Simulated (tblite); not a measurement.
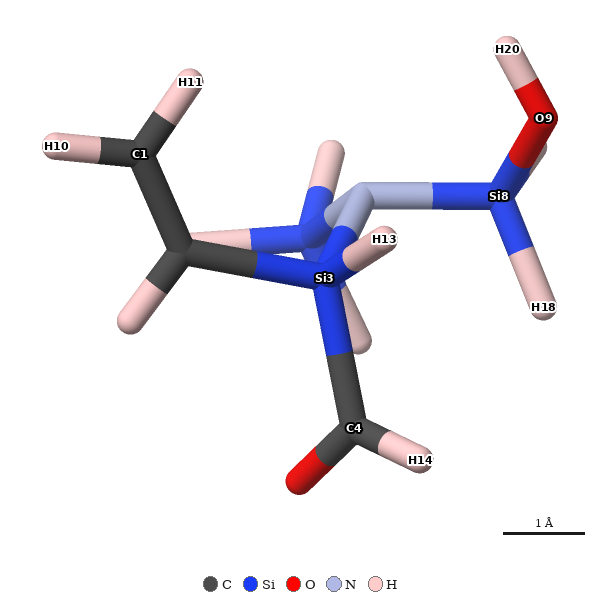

Figure 1. The structure as given in the input (stick view, seen at a tilt; atoms are numbered from 1 in the order of the input).

# Geometry relaxation of C$_{3}$H$_{11}$NO$_{2}$Si$_{3}$ (part 1 of 2)

C$_{3}$H$_{11}$NO$_{2}$Si$_{3}$, computed with GFN2-xTB geometry optimisation, gas phase (tblite 0.8.0).

It belongs to a series of runs on one base structure; here: H on Si replaced by CHO.

### Input
```
{"job": {"kind": "relax", "xc": "GFN2-xTB", "basis": "xTB"}, "charge": 0, "multiplicity": 1}
C      2.614100    -1.518200     0.415300
C      1.845800    -1.077700    -0.612700
Si     0.645400     0.318900    -0.544400
C     -0.011500     0.790900    -2.273000
O     -0.518100    -0.083400    -2.958400
N     -0.507100     0.036300     0.688700
Si    -1.595500    -1.168100     0.213400
Si    -1.373100     1.441500     1.019400
O     -0.372100     2.369500     1.935100
H      3.279900    -2.354500     0.288700
H      2.562000    -1.063300     1.401300
H      1.906800    -1.569800    -1.570900
H      1.470300     1.459400    -0.077300
H      0.106400     1.834900    -2.568900
H     -2.491600    -0.684600    -0.862500
H     -2.428100    -1.529700     1.403600
H     -0.877200    -2.396300    -0.187100
H     -1.748800     2.150500    -0.224800
H     -2.572700     1.154300     1.844400
H      0.060100     1.900000     2.667100
```

The first line tells a small driver script what to run in tblite; the rest is the geometry in Å.

Run as:
```bash
OMP_NUM_THREADS=1 python <driver script> task.json out
```

### The program's output
```
step      E/eV     max force
  0    -769.56815    3.019
  1    -769.84358    1.549
  2    -769.94433    1.073
  3    -770.00200    0.897
  4    -770.09225    0.792
  5    -770.11945    0.527
  6    -770.14285    0.412
  7    -770.17310    0.511
  8    -770.19928    0.482
  9    -770.22604    0.437
 10    -770.24973    0.437
 11    -770.27110    0.446
 12    -770.28697    0.418
 13    -770.29954    0.321
 14    -770.30766    0.210
 15    -770.31362    0.185
 16    -770.32014    0.253
 17    -770.32683    0.219
 18    -770.33228    0.181
 19    -770.33569    0.142
 20    -770.33762    0.120
 21    -770.33913    0.089
 22    -770.34082    0.096
 23    -770.34275    0.106
 24    -770.34459    0.102
 25    -770.34591    0.074
 26    -770.34674    0.068
 27    -770.34750    0.070
 28    -770.34848    0.080
 29    -770.34983    0.103
 30    -770.35143    0.127
 31    -770.35295    0.109
 32    -770.35418    0.101
 33    -770.35514    0.092
 34    -770.35600    0.074
 35    -770.35685    0.078
 36    -770.35769    0.070
 37    -770.35857    0.087
 38    -770.35959    0.081
 39    -770.36079    0.108
 40    -770.36202    0.104
 41    -770.36303    0.067
 42    -770.36378    0.060
 43    -770.36444    0.073
 44    -770.36514    0.085
 45    -770.36580    0.069
 46    -770.36630    0.054
 47    -770.36672    0.043
 48    -770.36715    0.070
 49    -770.36758    0.069
 50    -770.36792    0.041
 51    -770.36814    0.036
 52    -770.36830    0.033
 53    -770.36844    0.029
 54    -770.36857    0.024
 55    -770.36868    0.024
 56    -770.36879    0.023
 57    -770.36891    0.031
 58    -770.36903    0.032
 59    -770.36914    0.025
 60    -770.36925    0.025
 61    -770.36935    0.031
 62    -770.36945    0.031
 63    -770.36957    0.032
 64    -770.36974    0.038
 65    -770.37000    0.044
 66    -770.37036    0.051
 67    -770.37073    0.049
 68    -770.37102    0.035
 69    -770.37123    0.031
 70    -770.37148    0.037
 71    -770.37187    0.058
 72    -770.37235    0.066
 73    -770.37276    0.049
 74    -770.37301    0.044
 75    -770.37322    0.043
 76    -770.37347    0.049
 77    -770.37383    0.046
 78    -770.37426    0.067
 79    -770.37470    0.078
 80    -770.37516    0.070
 81    -770.37592    0.072
 82    -770.37660    0.114
 83    -770.37707    0.086
 84    -770.37761    0.052
 85    -770.37799    0.061
 86    -770.37860    0.051
 87    -770.37936    0.077
 88    -770.38004    0.079
 89    -770.38048    0.077
 90    -770.38087    0.042
 91    -770.38124    0.037
 92    -770.38170    0.072
 93    -770.38199    0.087
 94    -770.38234    0.095
 95    -770.38276    0.066
 96    -770.38320    0.066
 97    -770.38351    0.106
 98    -770.38384    0.048
 99    -770.38424    0.051
100    -770.38501    0.068
101    -770.38555    0.043
102    -770.38590    0.083
103    -770.38607    0.033
104    -770.38633    0.042
105    -770.38684    0.048
106    -770.38753    0.036
107    -770.38795    0.037
108    -770.38811    0.035
109    -770.38821    0.033
110    -770.38830    0.030
111    -770.38851    0.028
112    -770.38870    0.041
113    -770.38908    0.036
114    -770.38935    0.043
115    -770.38960    0.030
116    -770.38985    0.040
117    -770.39021    0.040
118    -770.39060    0.045
119    -770.39096    0.074
120    -770.39135    0.085
121    -770.39193    0.052
122    -770.39337    0.088
123    -770.39438    0.111
124    -770.39548    0.101
125    -770.39664    0.122
126    -770.39803    0.081
127    -770.40012    0.134
128    -770.40181    0.194
129    -770.40341    0.233
130    -770.40480    0.262
131    -770.40684    0.151
132    -770.40878    0.088
133    -770.40993    0.079
134    -770.41047    0.156
135    -770.41118    0.048
136    -770.41156    0.073
137    -770.41212    0.073
138    -770.41275    0.071
139    -770.41391    0.093
140    -770.41470    0.077
141    -770.41520    0.083
142    -770.41541    0.035
143    -770.41561    0.049
144    -770.41591    0.060
145    -770.41637    0.049
146    -770.41698    0.043
147    -770.41753    0.053
148    -770.41814    0.069
149    -770.41888    0.068
150    -770.41985    0.078
151    -770.42121    0.128
152    -770.42317    0.150
153    -770.42619    0.166
154    -770.43025    0.160
155    -770.43454    0.123
156    -770.43782    0.279
157    -770.43749    0.276
158    -770.44305    0.175
159    -770.44538    0.190
160    -770.44821    0.277
161    -770.45021    0.100
162    -770.45223    0.078
163    -770.45506    0.180
164    -770.45350    0.399
165    -770.45746    0.149
166    -770.45854    0.097
167    -770.46015    0.087
168    -770.46203    0.108
169    -770.46296    0.079
170    -770.46410    0.089
171    -770.46524    0.182
172    -770.46655    0.143
173    -770.46735    0.110
174    -770.46900    0.148
175    -770.47038    0.192
176    -770.47236    0.192
177    -770.47422    0.142
178    -770.47634    0.165
179    -770.47461    0.244
180    -770.48000    0.193
181    -770.48166    0.087
182    -770.48475    0.086
183    -770.48692    0.129
184    -770.48908    0.125
185    -770.49166    0.136
186    -770.49364    0.094
187    -770.49544    0.093
188    -770.49707    0.095
189    -770.49837    0.108
190    -770.49963    0.104
191    -770.50078    0.118
192    -770.50301    0.107
193    -770.50435    0.089
194    -770.50648    0.133
195    -770.50767    0.090
196    -770.50898    0.126
197    -770.51014    0.088
198    -770.51129    0.081
199    -770.51275    0.084
200    -770.51447    0.110
201    -770.51751    0.107
202    -770.52057    0.098
203    -770.52242    0.128
204    -770.52421    0.121
205    -770.52612    0.090
206    -770.52842    0.084
207    -770.53088    0.096
208    -770.53279    0.141
209    -770.53480    0.095
210    -770.53683    0.088
211    -770.53832    0.100
212    -770.53965    0.097
213    -770.54154    0.104
214    -770.54324    0.087
215    -770.54469    0.118
216    -770.54611    0.108
217    -770.54748    0.067
218    -770.54854    0.063
219    -770.54938    0.067
220    -770.55074    0.080
221    -770.55199    0.083
222    -770.55340    0.080
223    -770.55483    0.136
224    -770.55611    0.076
225    -770.55712    0.106
226    -770.55826    0.089
227    -770.55944    0.131
228    -770.56092    0.102
229    -770.56251    0.090
230    -770.56352    0.071
231    -770.56434    0.096
232    -770.56498    0.049
233    -770.56567    0.048
234    -770.56593    0.050
235    -770.56636    0.040
236    -770.56664    0.038
237    -770.56705    0.046
238    -770.56745    0.042
239    -770.56788    0.052
240    -770.56836    0.051
241    -770.56900    0.066
242    -770.56970    0.062
243    -770.57027    0.055
244    -770.57069    0.048
245    -770.57107    0.051
246    -770.57148    0.042
247    -770.57199    0.041
248    -770.57250    0.045
249    -770.57297    0.036
250    -770.57343    0.046
251    -770.57390    0.056
252    -770.57432    0.048
253    -770.57467    0.062
254    -770.57492    0.041
255    -770.57513    0.035
256    -770.57536    0.033
257    -770.57565    0.038
258    -770.57589    0.033
259    -770.57612    0.032
260    -770.57630    0.027
261    -770.57648    0.025
262    -770.57670    0.026
263    -770.57698    0.039
264    -770.57731    0.052
265    -770.57764    0.053
266    -770.57794    0.037
267    -770.57826    0.028
268    -770.57858    0.050
269    -770.57884    0.038
270    -770.57900    0.041
271    -770.57914    0.032
272    -770.57934    0.030
273    -770.57959    0.033
274    -770.57976    0.028
275    -770.57984    0.018
276    -770.57989    0.020
277    -770.57994    0.016
278    -770.57999    0.017
279    -770.58003    0.019
280    -770.58009    0.018
281    -770.58018    0.021
282    -770.58031    0.022
283    -770.58043    0.018
284    -770.58051    0.018
285    -770.58057    0.016
286    -770.58064    0.020
287    -770.58071    0.020
288    -770.58077    0.017
289    -770.58079    0.014
290    -770.58081    0.007
```

### Trajectory as extended XYZ (Å, eV, eV/Å), 11 of the 291 frames kept, from step=0 to step=290
```
20
Properties=species:S:1:pos:R:3:forces:R:3 step=0 energy=-769.56815
C     2.6141   -1.5182    0.4153   -1.1530   0.6390  -1.2290
C     1.8458   -1.0777   -0.6127    1.1550  -1.2440   1.1820
Si    0.6454    0.3189   -0.5444    1.6830   1.1120   0.2580
C    -0.0115    0.7909   -2.2730   -0.2690  -1.4880   0.2270
O    -0.5181   -0.0834   -2.9584    0.2630   1.1710   0.0730
N    -0.5071    0.0363    0.6887    0.6660  -0.5970  -0.2010
Si   -1.5955   -1.1681    0.2134   -1.7550  -2.3880  -0.2210
Si   -1.3731    1.4415    1.0194   -1.0940   2.4610   1.3650
O    -0.3721    2.3695    1.9351   -0.1370  -0.5170   0.0960
H     3.2799   -2.3545    0.2887    0.0800   0.0100   0.0670
H     2.5620   -1.0633    1.4013    0.0130  -0.1160  -0.3990
H     1.9068   -1.5698   -1.5709    0.2560  -0.2320  -0.0060
H     1.4703    1.4594   -0.0773   -0.1750   0.1100  -0.0710
H     0.1064    1.8349   -2.5689   -0.2260   0.1930  -0.6230
H    -2.4916   -0.6846   -0.8625    0.1550  -0.1900   0.2050
H    -2.4281   -1.5297    1.4036    0.3320   0.2440  -0.3920
H    -0.8772   -2.3963   -0.1871   -0.0370   0.3680   0.0550
H    -1.7488    2.1505   -0.2248    0.1430   0.0220   0.4380
H    -2.5727    1.1543    1.8444    0.3230   0.0060  -0.2810
H     0.0601    1.9000    2.6671   -0.2240   0.4360  -0.5430
20
Properties=species:S:1:pos:R:3:forces:R:3 step=29 energy=-770.34983
C     2.6199   -1.5750    0.4058   -0.0390  -0.0290  -0.0240
C     1.8669   -1.1448   -0.5941   -0.0400   0.0440  -0.0150
Si    0.7595    0.3739   -0.5225   -0.0840   0.0590  -0.0110
C     0.0795    0.7623   -2.2819    0.0450   0.0340   0.0670
O    -0.5094   -0.0635   -2.9365    0.0230   0.0190  -0.0220
N    -0.7075    0.1460    0.3956    0.0280  -0.0420  -0.0290
Si   -1.6773   -1.2922    0.1291    0.0240  -0.0080  -0.0150
Si   -1.4574    1.5709    1.0804    0.0800  -0.0270   0.0340
O    -0.3697    2.4193    1.9297   -0.0060   0.0460   0.0260
H     3.2640   -2.4347    0.3094    0.0320  -0.0440   0.0280
H     2.6184   -1.0953    1.3716   -0.0060   0.0240  -0.0390
H     1.9130   -1.6700   -1.5405    0.0010  -0.0300   0.0290
H     1.4908    1.5282    0.0075   -0.0120   0.0170  -0.0220
H     0.1290    1.8106   -2.6587    0.0150  -0.0640  -0.0210
H    -2.6564   -1.0644   -0.9343    0.0040  -0.0030   0.0110
H    -2.3638   -1.5511    1.3994    0.0210  -0.0070  -0.0320
H    -0.7513   -2.3741   -0.1984   -0.0070   0.0140   0.0300
H    -1.8337    2.5493    0.0722   -0.0370   0.0130  -0.0170
H    -2.5453    1.0824    1.9158   -0.0290   0.0070   0.0380
H     0.1255    2.0328    2.6473   -0.0110  -0.0240  -0.0170
20
Properties=species:S:1:pos:R:3:forces:R:3 step=58 energy=-770.36903
C     2.5521   -1.5560    0.3980    0.0050  -0.0010   0.0010
C     1.7872   -1.1294   -0.5941    0.0060  -0.0060   0.0090
Si    0.7329    0.4292   -0.5451    0.0160  -0.0040  -0.0180
C     0.1645    0.7726   -2.3512   -0.0260   0.0100   0.0150
O    -0.4156   -0.0623   -3.0024    0.0100   0.0160   0.0040
N    -0.7181    0.1714    0.3837   -0.0010   0.0060   0.0020
Si   -1.6403   -1.2991    0.1284   -0.0120  -0.0010  -0.0020
Si   -1.4742    1.5529    1.1469   -0.0190   0.0070  -0.0070
O    -0.3807    2.4234    1.9668    0.0030  -0.0030  -0.0010
H     3.1340   -2.4635    0.3349    0.0070   0.0010   0.0030
H     2.6290   -1.0141    1.3267    0.0010   0.0090  -0.0030
H     1.7514   -1.7166   -1.5038    0.0040   0.0060  -0.0010
H     1.4572    1.5921   -0.0245   -0.0060  -0.0120  -0.0090
H     0.3175    1.7826   -2.7946    0.0130  -0.0210   0.0000
H    -2.6037   -1.1193   -0.9561   -0.0050   0.0020  -0.0120
H    -2.3396   -1.5607    1.3883   -0.0090   0.0020   0.0050
H    -0.6827   -2.3666   -0.1441    0.0000  -0.0030  -0.0020
H    -1.9444    2.5373    0.1819   -0.0100  -0.0060   0.0010
H    -2.5059    1.0152    2.0272    0.0160   0.0030   0.0080
H     0.1742    2.0216    2.6300    0.0060  -0.0040   0.0050
20
Properties=species:S:1:pos:R:3:forces:R:3 step=87 energy=-770.37936
C     2.6094   -1.4647    0.4232    0.0020  -0.0130   0.0190
C     1.7849   -1.1398   -0.5603    0.0370   0.0000  -0.0080
Si    0.6883    0.3941   -0.5517    0.0120  -0.0340  -0.0200
C     0.1983    0.7511   -2.3777   -0.0490   0.0130  -0.0410
O    -0.6029    0.0784   -2.9809    0.0450   0.0330   0.0530
N    -0.7635    0.1376    0.3722   -0.0040   0.0030   0.0210
Si   -1.7394   -1.2872    0.0526    0.0120   0.0100  -0.0410
Si   -1.4703    1.4876    1.2324   -0.0450   0.0260   0.0100
O    -0.3267    2.4162    1.9080   -0.0020   0.0010   0.0030
H     3.2357   -2.3446    0.3974   -0.0190   0.0050  -0.0150
H     2.6937   -0.8600    1.3125   -0.0070   0.0000  -0.0240
H     1.7486   -1.7808   -1.4339   -0.0180   0.0100   0.0350
H     1.4178    1.5557   -0.0387    0.0010   0.0210   0.0090
H     0.6545    1.6279   -2.8951   -0.0140  -0.0640   0.0150
H    -2.6173   -1.0803   -1.0971    0.0130   0.0070   0.0010
H    -2.5457   -1.5042    1.2553    0.0110  -0.0060   0.0120
H    -0.8071   -2.3978   -0.1414   -0.0020   0.0190  -0.0040
H    -2.1180    2.4419    0.3424    0.0150  -0.0010  -0.0010
H    -2.3502    0.9154    2.2477    0.0310  -0.0150  -0.0060
H     0.3046    2.0640    2.5301   -0.0180  -0.0150  -0.0170
```

Timing: the GFN2-xTB geometry optimisation behind this (20 atoms in its input) took 3.3 s (wall time) on one thread of Arm Neoverse V1, with a peak memory of 0.18 GiB. The host was shared, so the time is rough.
